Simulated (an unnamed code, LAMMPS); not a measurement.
# An extra electron or hole in amorphous 29Ga2O3-71GeO2 (mol %) (86 atoms), part 2 of 4

Does an extra electron or hole in amorphous 29Ga2O3-71GeO2 (mol %) (86 atoms) stay spread out, or do the atoms trap it?

unnamed code; Kohn-Sham DFT, r2SCAN, PAW (set soft_1), plane waves.

The cell: 14 Ga, 17 Ge and 55 O. The quench rate of 100 K/ps is orders of magnitude faster than experiment. The starting topology of bonds comes from the classical model. The Brillouin zone is sampled at Γ only, in a cell whose shortest periodic width is 10 Å.

So far. Step 2 (Single point at the start): The r.m.s. force at the start is 0.78 eV/Å.

## (3) Relaxation

The atoms are relaxed in the fixed cell, aiming at the force tolerance of the input.

input.yaml

```yaml
crystal:
  lattice:
    - [10.35908, 0.0, 0.0]
    - [0.0, 10.35908, 0.0]
    - [0.0, 0.0, 10.35908]
  atoms:
    [... the 86 atom lines of step 2 ...]
kpoints:
  mp_grid: { grid: [1, 1, 1] }
hamiltonian:
  xc: r2scan
  pseudopotentials: { kind: paw, paw: { folder: soft_1 } }
scf:
  occupations: { method: fermi_dirac, width: 0.05 }
output:
  forces: true
relax:
  f_tol: 0.05
  max_steps: 120
```

Command:

```bash
> dft run input.yaml --threads 4 --pin off --max-ram 8192MiB --backend cpu --events-out ev --progress --plain --runs-dir out
```

Numbers of over 12 decimals in the logs are rounded to 6 here.

What it wrote:

```text
[...]
Crystal: 86 atoms, lattice volume = 1111.638 Å³
Basis set: ecut = 500 eV, 28257 PW (Γ), exchange–correlation on 320×320×320 points (64 copies of the dense FFT grid, shifted against one another)
Bands: 461, of which v1, the nominal top of the filled ones, is band 375 counted from 1 (374 counted from 0)
Symmetry: 1 space group operations
[...]
k-points: 1
[...]
SCF iter   1: F=—  HF=-157506.879575 eV  |F-HF|=—  |Δ(HF+E_count)|=         —  Δρ=1.13e-1  dr2=8.86e1  dr2_τ=7.38e0  ethr=3.10e-3  ⟨swp⟩=5.0  Hψ=1756  notcnv=0  defer=42
[...]
SCF iter   5: F=—  HF=-157485.438273 eV  |F-HF|=—  |Δ(HF+E_count)|=   7.14e-2  Δρ=2.73e-3  dr2=6.52e-2  dr2_τ=6.75e-3  ethr=2.31e-5  ⟨swp⟩=3.0  Hψ=761  notcnv=0  defer=53
[...]
SCF iter   9: F=—  HF=-157485.443073 eV  |F-HF|=—  |Δ(HF+E_count)|=   2.16e-4  Δρ=9.46e-5  dr2=8.95e-5  dr2_τ=8.50e-6  ethr=2.36e-8  ⟨swp⟩=2.0  Hψ=756  notcnv=0  defer=53
SCF iter  10: F=-157485.443096 eV  HF=-157485.443082 eV  |F-HF|=1.37e-5  |Δ(HF+E_count)|=   9.28e-6  Δρ=1.77e-5  dr2=5.39e-6  dr2_τ=2.30e-7  ethr=8.33e-9  ⟨swp⟩=4.0  Hψ=1425  notcnv=0
SCF 1 converged in 10 iterations: F = -157485.443096 eV  dr2 = 5.39e-6
[...]
relax step   1: F+E_penalty+E_count = -157485.44309551 eV  Δ(F+E_penalty+E_count) = +0.000e0 eV  max|allowed force component| = 2.581e0 eV/Å  Δτ_max = 0.0000 Å  (10 SCF iters, dr2 threshold 6.25e-5 eV, accepted)
[... from here on, the SCF cycles and remarks between the steps are left out ...]
relax step   2: F+E_penalty+E_count = -157488.61204503 eV  Δ(F+E_penalty+E_count) = -3.169e0 eV  max|allowed force component| = 1.105e0 eV/Å  Δτ_max = 0.1326 Å  (7 SCF iters, dr2 threshold 1.00e-4 eV, accepted)
relax step   3: F+E_penalty+E_count = -157489.89484084 eV  Δ(F+E_penalty+E_count) = -1.283e0 eV  max|allowed force component| = 6.069e-1 eV/Å  Δτ_max = 0.1254 Å  (7 SCF iters, dr2 threshold 7.64e-5 eV, accepted)
relax step   4: F+E_penalty+E_count = -157490.56782731 eV  Δ(F+E_penalty+E_count) = -6.730e-1 eV  max|allowed force component| = 6.932e-1 eV/Å  Δτ_max = 0.2000 Å  (7 SCF iters, dr2 threshold 6.76e-5 eV, accepted)
relax step   5: F+E_penalty+E_count = -157490.95068051 eV  Δ(F+E_penalty+E_count) = -3.829e-1 eV  max|allowed force component| = 9.771e-1 eV/Å  Δτ_max = 0.1950 Å  (7 SCF iters, dr2 threshold 1.00e-4 eV, accepted)
relax step   6: F+E_penalty+E_count = -157491.55210193 eV  Δ(F+E_penalty+E_count) = -6.014e-1 eV  max|allowed force component| = 5.834e-1 eV/Å  Δτ_max = 0.2000 Å  (7 SCF iters, dr2 threshold 1.00e-4 eV, accepted)
relax step   7: F+E_penalty+E_count = -157491.93495156 eV  Δ(F+E_penalty+E_count) = -3.828e-1 eV  max|allowed force component| = 2.485e-1 eV/Å  Δτ_max = 0.2000 Å  (7 SCF iters, dr2 threshold 1.00e-4 eV, accepted)
relax step   8: F+E_penalty+E_count = -157492.09330161 eV  Δ(F+E_penalty+E_count) = -1.584e-1 eV  max|allowed force component| = 1.180e-1 eV/Å  Δτ_max = 0.2000 Å  (8 SCF iters, dr2 threshold 1.12e-5 eV, accepted)
relax step   9: F+E_penalty+E_count = -157492.11209608 eV  Δ(F+E_penalty+E_count) = -1.879e-2 eV  max|allowed force component| = 9.995e-2 eV/Å  Δτ_max = 0.1000 Å  (8 SCF iters, dr2 threshold 2.53e-6 eV, accepted)
relax step  10: F+E_penalty+E_count = -157492.10711300 eV  Δ(F+E_penalty+E_count) = +4.983e-3 eV  max|allowed force component| = 2.301e-1 eV/Å  Δτ_max = 0.0257 Å  (9 SCF iters, rejected (line search))
relax step  11: F+E_penalty+E_count = -157492.12000105 eV  Δ(F+E_penalty+E_count) = -7.905e-3 eV  max|allowed force component| = 7.325e-2 eV/Å  Δτ_max = 0.0125 Å  (9 SCF iters, accepted)
relax step  12: F+E_penalty+E_count = -157492.11783416 eV  Δ(F+E_penalty+E_count) = +2.167e-3 eV  max|allowed force component| = 1.569e-1 eV/Å  Δτ_max = 0.1000 Å  (8 SCF iters, dr2 threshold 2.88e-6 eV, rejected (line search))
relax step  13: F+E_penalty+E_count = -157492.12201729 eV  Δ(F+E_penalty+E_count) = -2.016e-3 eV  max|allowed force component| = 1.285e-1 eV/Å  Δτ_max = 0.0488 Å  (9 SCF iters, accepted)
relax step  14: F+E_penalty+E_count = -157492.12552721 eV  Δ(F+E_penalty+E_count) = -3.510e-3 eV  max|allowed force component| = 3.285e-2 eV/Å  Δτ_max = 0.0500 Å  (7 SCF iters, dr2 threshold 8.87e-6 eV, accepted)
relax step  15: F+E_penalty+E_count = -157492.12552763 eV  Δ(F+E_penalty+E_count) = -4.162e-7 eV  max|allowed force component| = 3.291e-2 eV/Å  Δτ_max = 0.0000 Å  (4 SCF iters, accepted)
relax step  16: F+E_penalty+E_count = -157492.13508224 eV  Δ(F+E_penalty+E_count) = -9.555e-3 eV  max|allowed force component| = 1.107e-1 eV/Å  Δτ_max = 0.0733 Å  (9 SCF iters, accepted)
relax step  17: F+E_penalty+E_count = -157492.16946093 eV  Δ(F+E_penalty+E_count) = -3.438e-2 eV  max|allowed force component| = 2.260e-1 eV/Å  Δτ_max = 0.1097 Å  (7 SCF iters, dr2 threshold 1.23e-5 eV, accepted)
relax step  18: F+E_penalty+E_count = -157492.25393839 eV  Δ(F+E_penalty+E_count) = -8.448e-2 eV  max|allowed force component| = 3.587e-1 eV/Å  Δτ_max = 0.1643 Å  (7 SCF iters, dr2 threshold 5.11e-5 eV, accepted)
relax step  19: F+E_penalty+E_count = -157492.27764090 eV  Δ(F+E_penalty+E_count) = -2.370e-2 eV  max|allowed force component| = 1.307e0 eV/Å  Δτ_max = 0.1949 Å  (6 SCF iters, dr2 threshold 1.00e-4 eV, accepted)
relax step  20: F+E_penalty+E_count = -157492.43092878 eV  Δ(F+E_penalty+E_count) = -1.533e-1 eV  max|allowed force component| = 1.843e-1 eV/Å  Δτ_max = 0.2000 Å  (6 SCF iters, dr2 threshold 1.00e-4 eV, accepted)
relax step  21: F+E_penalty+E_count = -157492.42926954 eV  Δ(F+E_penalty+E_count) = +1.659e-3 eV  max|allowed force component| = 1.914e-1 eV/Å  Δτ_max = 0.2000 Å  (10 SCF iters, rejected (line search))
relax step  22: F+E_penalty+E_count = -157492.45277520 eV  Δ(F+E_penalty+E_count) = -2.185e-2 eV  max|allowed force component| = 2.026e-1 eV/Å  Δτ_max = 0.0856 Å  (10 SCF iters, accepted)
relax step  23: F+E_penalty+E_count = -157492.45833706 eV  Δ(F+E_penalty+E_count) = -5.562e-3 eV  max|allowed force component| = 2.414e-1 eV/Å  Δτ_max = 0.0396 Å  (7 SCF iters, dr2 threshold 2.57e-6 eV, accepted)
relax step  24: F+E_penalty+E_count = -157492.46261976 eV  Δ(F+E_penalty+E_count) = -4.283e-3 eV  max|allowed force component| = 4.363e-2 eV/Å  Δτ_max = 0.0206 Å  (5 SCF iters, dr2 threshold 5.83e-5 eV, accepted)
relax step  25: F+E_penalty+E_count = -157492.46262368 eV  Δ(F+E_penalty+E_count) = -3.925e-6 eV  max|allowed force component| = 4.440e-2 eV/Å  Δτ_max = 0.0000 Å  (4 SCF iters, accepted)
[...]
SCF iter   2: F=-157492.462624 eV  HF=-157492.462624 eV  |F-HF|=3.66e-8  |Δ(HF+E_count)|=   3.67e-8  Δρ=1.55e-6  dr2=3.47e-8  dr2_τ=1.12e-9  ethr=1.13e-11  ⟨swp⟩=3.0  Hψ=1212  notcnv=0
SCF 26 converged in 2 iterations: F = -157492.462624 eV  dr2 = 3.47e-8
SCF converged after 2 iterations
Free energy (F): -157492.462624 eV
[...]
Internal energy: -157492.462624 eV  (E = F + TS)
E sigma→0 (E₀):  -157492.462624 eV
Fermi energy:    6.342354 eV
[...]
Σ components = -157492.462624   (vs F -157492.462624, Δ=0.00e0)
--- Forces (eV/Å), atoms counted from 1 ---
  atom   1  Ga     0.00946238    -0.00569504    -0.00091394
  atom   2  Ga     0.01232009    -0.00919555    -0.02789699
  atom   3  Ga    -0.00632361    -0.00142721    -0.01014409
  atom   4  Ga     0.00055316     0.01165907     0.00138996
[...]
atom  86  O     -0.01280264    -0.00073145     0.00248663
  max |Σ_I F_I| component: 1.55e-4 eV/Å
--- Relaxed structure (25 steps of the walk, 22 accepted, 0 SCFs on fresh bases) ---
  F+E_penalty+E_count = -157492.46262368 eV   max|allowed force component| = 4.440e-2 eV/Å
  atoms:
    - { symbol: Ga, position: [0.229657, 0.458666, 0.796071] }
    - { symbol: Ga, position: [0.561807, -0.00985174, 0.900485] }
    - { symbol: Ga, position: [0.282291, 0.569201, 0.459908] }
    - { symbol: Ga, position: [0.179804, 0.483422, 0.134188] }
[...]
- { symbol: O, position: [0.357549, 0.588871, 0.795392] }
```

Run time: 14 min. Hardware: 4 threads of AMD EPYC 7R43, shared host; peak memory 3.4 GiB.

The relaxation converged after 25 steps, 7.02 eV below its start, with a largest force component of 0.044 eV/Å.

## (4) Single point at the relaxed geometry

The electronic structure is read at the final geometry, in a run of its own.

input.yaml

```yaml
crystal:
  lattice:
    - [10.35908, 0.0, 0.0]
    - [0.0, 10.35908, 0.0]
    - [0.0, 0.0, 10.35908]
  atoms:
    - { symbol: Ga, position: [0.22966, 0.45867, 0.79607] }
    - { symbol: Ga, position: [0.56181, 0.99015, 0.90048] }
    - { symbol: Ga, position: [0.28229, 0.5692, 0.45991] }
    - { symbol: Ga, position: [0.1798, 0.48342, 0.13419] }
    - { symbol: Ga, position: [0.88218, 0.39578, 0.21174] }
    - { symbol: Ga, position: [0.63397, 0.75996, 0.10098] }
    [... 74 atom lines left out ...]
    - { symbol: O, position: [0.73948, 0.70881, 0.49819] }
    - { symbol: O, position: [0.94494, 0.85574, 0.38248] }
    - { symbol: O, position: [0.20145, 0.86871, 0.28836] }
    - { symbol: O, position: [0.78833, 0.25825, 0.60951] }
    - { symbol: O, position: [0.44823, 0.13479, 0.90782] }
    - { symbol: O, position: [0.35755, 0.58887, 0.79539] }
kpoints:
  mp_grid: { grid: [1, 1, 1] }
hamiltonian:
  xc: r2scan
  pseudopotentials: { kind: paw, paw: { folder: soft_1 } }
scf:
  occupations: { method: fermi_dirac, width: 0.05 }
output:
  forces: true
  stress: true
  populations: true
  dos:
    method: { smearing: { sigma: 0.1 } }
    de: 0.1
    projected: { site_lists: { Ga: [Ga], Ge: [Ge], O: [O] } }
  eigenvalues: true
  write_density: true
  write_potential: true
  volumetric_format: npy
```

What it wrote:

```text
[...]
Crystal: 86 atoms, lattice volume = 1111.638 Å³
Basis set: ecut = 500 eV, 28257 PW (Γ), exchange–correlation on 320×320×320 points (64 copies of the dense FFT grid, shifted against one another)
Bands: 461, of which v1, the nominal top of the filled ones, is band 375 counted from 1 (374 counted from 0)
Symmetry: 1 space group operations
[...]
k-points: 1
[...]
SCF iter   1: F=—  HF=-157515.089757 eV  |F-HF|=—  |Δ(HF+E_count)|=         —  Δρ=1.13e-1  dr2=9.05e1  dr2_τ=7.49e0  ethr=3.10e-3  ⟨swp⟩=6.0  Hψ=1937  notcnv=0
[...]
SCF iter  13: F=-157492.462623 eV  HF=-157492.462623 eV  |F-HF|=2.99e-8  |Δ(HF+E_count)|=   1.49e-7  Δρ=1.73e-6  dr2=3.29e-8  dr2_τ=2.66e-9  ethr=1.33e-11  ⟨swp⟩=17.0  Hψ=3797  notcnv=0
SCF 1 converged in 13 iterations: F = -157492.462623 eV  dr2 = 3.29e-8
[...]
WARN: The input density's exchange-correlation potential varies sharply where the density is thin. Do not read a vacuum level from v_tot or v_xc, or from such a field of the output density. On a cell that repeats whose density bears no net charge and no dipole along the vacuum's axis use v_es (v_loc + v_h of the components); [...]
SCF converged after 13 iterations
Free energy (F): -157492.462623 eV
[...]
Internal energy: -157492.462623 eV  (E = F + TS)
E sigma→0 (E₀):  -157492.462623 eV
Fermi energy:    6.342357 eV
[...]
--- Forces (eV/Å), atoms counted from 1 ---
  atom   1  Ga     0.00808312    -0.00666592    -0.00098553
  atom   2  Ga     0.01194243    -0.00951850    -0.02710478
  atom   3  Ga    -0.00544770    -0.00184982    -0.01138295
  atom   4  Ga     0.00196819     0.01250965     0.00130248
  atom   5  Ga    -0.00930411    -0.00541162     0.00623886
  atom   6  Ga     0.00185393     0.01188824     0.00937364
  atom   7  Ga    -0.01642951    -0.00078074     0.00367981
  atom   8  Ga     0.00231149     0.03590621     0.01907531
  atom   9  Ga    -0.02226529    -0.01592901    -0.01765271
  atom  10  Ga     0.00892617     0.00164636    -0.01256905
  atom  11  Ga     0.01582151     0.00216541     0.00641384
  atom  12  Ga     0.01170267     0.00487629     0.00865196
  atom  13  Ga     0.00306472     0.00562267    -0.00711586
  atom  14  Ga     0.02976259    -0.01982749    -0.02699807
[...]
atom  85  O     -0.01392648     0.04452378     0.02018474
  atom  86  O     -0.01268597    -0.00045244     0.00272966
  max |Σ_I F_I| component: 6.54e-5 eV/Å
--- Stress (GPa, compression-positive) ---
       -3.667895      -0.170195       0.632880
       -0.170197      -3.842229       0.789514
        0.632869       0.789516      -3.453436
  P = ⅓ Tr σ = -3.6545 GPa (-36.545 kbar)
--- Band table (eV) ---
[...]
--- Löwdin populations: 86 sites ---
  site symbol       q [e]
     0     Ga     11.8320
     1     Ga     11.8520
     2     Ga     11.8483
[...]
85      O      6.7176
  spilling = 0.004880 (of n_electrons = 750.000000)
```

It took 66 s on 4 threads; peak memory 3.5 GiB.

The program notes that the exchange-correlation potential is rough where the density is thin.

Read from the output:

```
free energy                                      : -157492.4626 eV
free energy per atom                             : -1831.3077 eV/atom
SCF cycles                                       : 13
pressure                                         : -3.655 GPa
r.m.s. force component                           : 0.0102 eV/Å
longest force                                    : 0.05083 eV/Å
Fermi energy                                     : 6.342 eV
gap (highest filled to lowest empty level) : 2.057 eV
spilling of the projection                       : 0.00488
```

Löwdin charges by element and coordination (they lack the spilled electrons, 0.043 e an atom on average):

| element | coordination | atoms | mean charge (e) | spread | least | most |
| --- | --- | --- | --- | --- | --- | --- |
| Ga | all | 14 | 1.16 | 0.0125 | 1.14 | 1.19 |
| Ga | 4 | 4 | 1.16 | 0.0169 | 1.15 | 1.19 |
| Ga | 5 | 10 | 1.15 | 0.0088 | 1.14 | 1.17 |
| Ge | all | 17 | 1.57 | 0.0347 | 1.50 | 1.62 |
| Ge | 4 | 11 | 1.59 | 0.027 | 1.53 | 1.62 |
| Ge | 5 | 5 | 1.54 | 0.0092 | 1.52 | 1.55 |
| Ge | 6 | 1 | 1.50 | 0 | 1.50 | 1.50 |
| O | all | 55 | -0.712 | 0.0201 | -0.758 | -0.668 |
| O | 2 | 25 | -0.717 | 0.0205 | -0.758 | -0.688 |
| O | 3 | 29 | -0.708 | 0.0191 | -0.749 | -0.668 |
| O | 4 | 1 | -0.712 | 0 | -0.712 | -0.712 |

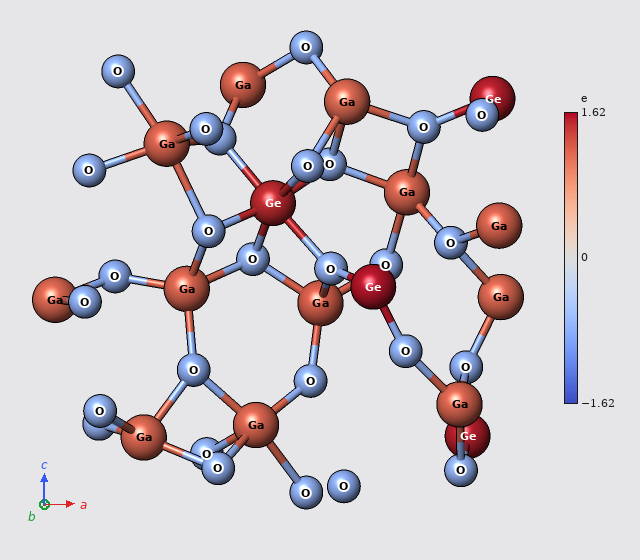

Atoms coloured by Löwdin charge. Drawn is a slice 5 Å thick, seen along the normal of the ac plane. Bonds to atoms that aren't drawn are left out.

Density of states as counts of states in windows of 1 eV (from the Fermi level), total and the larger projections:

```
from (eV)  to (eV)  total   O p  Ge p  Ge s
      -14      -13    9.1   0.1   0.0   0.0
      -13      -12    0.0   0.0   0.0   0.0
      -12      -11    2.0   1.0   0.0   0.8
      -11      -10    7.7   4.1   0.3   2.6
      -10       -9   12.0   6.7   0.6   3.1
       -9       -8   13.1   7.8   0.7   2.1
       -8       -7   21.5  14.6   2.1   0.7
       -7       -6   35.3  25.7   4.8   0.4
       -6       -5   33.3  25.4   3.0   0.3
       -5       -4   46.1  38.3   2.5   0.2
       -4       -3   62.4  56.7   1.3   0.2
       -3       -2   70.8  67.4   0.5   0.1
       -2       -1   25.0  24.1   0.1   0.0
       -1        0    0.9   0.9   0.0   0.0
        0        1    0.5   0.1   0.0   0.2
        1        2    1.5   0.2   0.0   0.5
        2        3    3.2   0.8   0.4   1.0
        3        4   11.9   3.0   1.1   3.2
        4        5   17.1   4.4   1.9   3.5
```

Between -26 and -14 eV lie 331 more states.

The stored curve holds about 670 of the 750 electrons; the rest, give or take the few that broadening carries across the Fermi level, lie in deeper levels below its range.

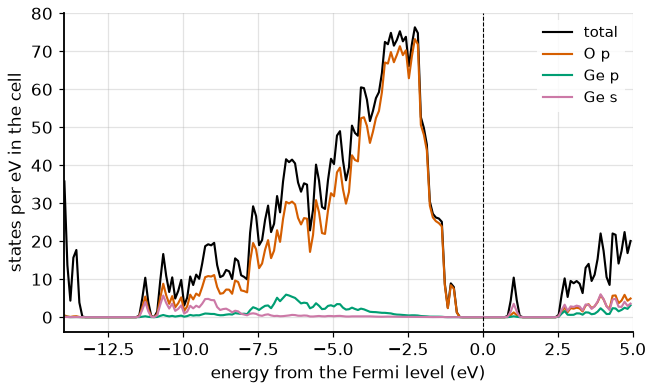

Total and projected density of states, with the broadening of the input.

The levels nearest the highest filled one (over half full), pooled over k-points and spins:

| level less the highest filled one (eV) | occupation |
| --- | --- |
| -0.586 | 2 |
| -0.554 | 2 |
| -0.439 | 2 |
| -0.37 | 2 |
| -0.328 | 2 |
| 0 | 2 |
| 2.06 | 0 |
| 3.74 | 0 |
| 3.99 | 0 |
| 4.21 | 0 |
| 4.45 | 0 |
| 4.59 | 0 |

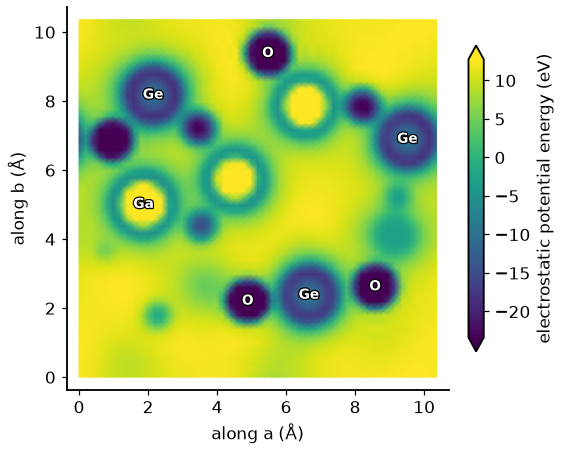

Electrostatic potential energy in the ab plane at fractional z = 0.126, with atoms of Ga and Ge and O within 0.2 Å of it. With pseudopotentials it is smooth inside the atoms' cores, unlike the true potential.

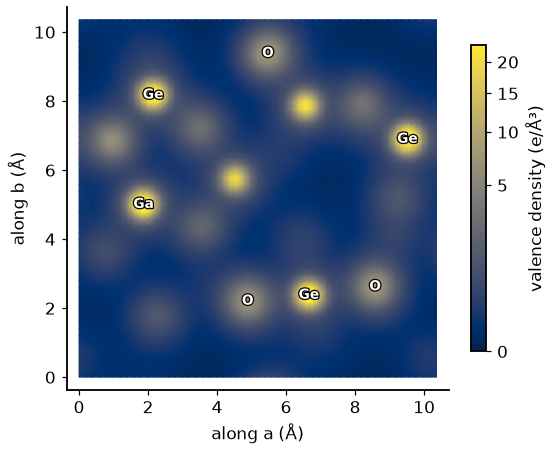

Valence density in the ab plane at fractional z = 0.126, with atoms of Ga and Ge and O within 0.2 Å of it. It is the smooth field of the valence electrons, not physical close to the nuclei. The colour scale is stretched toward low values.

Filled and empty levels are parted by 2.06 eV (at Γ alone); a semilocal functional tends to put such gaps too low. In a disordered cell it changes from sample to sample, and tail or defect levels can set it. Mean Löwdin charges: Ga +1.16, Ge +1.57, O -0.71 e (they miss 0.49 % of the electrons, so they add up to more than the cell's charge). The largest share in the top eV of filled states is O p (97 % of the projected weight), and in the lowest eV of empty states Ge s (35 % of the projected weight).

(Continued in part 3 of 4.)

[Logs are printed without paths, hosts, clocks, repeated set-up lines and the standing remarks that a program may print on its own settings, such as how far it seeks lower states.]

[Hosts, paths, dates, database ids (printed as entryN), source tags and the programs' standing remarks are cut or masked in the printed files.]
